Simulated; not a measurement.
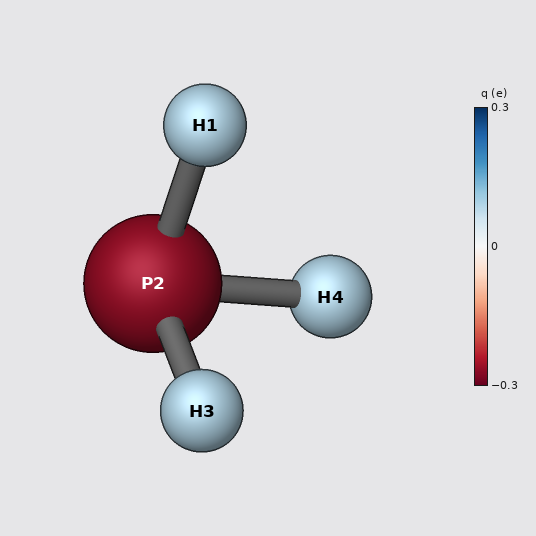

Atoms are coloured by their Mulliken charges. The computed structure is the end point of a PBE0-D4/def2-TZVP optimisation. Method: RKS PBE0-D4/def2-TZVP.

List the Mulliken charges.

| atom | value (e) |
| --- | --- |
| H1 | 0.09 |
| P2 | −0.26 |
| H3 | 0.09 |
| H4 | 0.09 |

Mulliken values depend strongly on the basis set and can even reverse the polarity of a bond.

Timing: the PBE0-D4/def2-TZVP vibrational analysis behind this (4 atoms in its input) needed 3.3 s of wall time on 4 threads of Arm Neoverse V1. The host was shared with other jobs. The program was a development build.
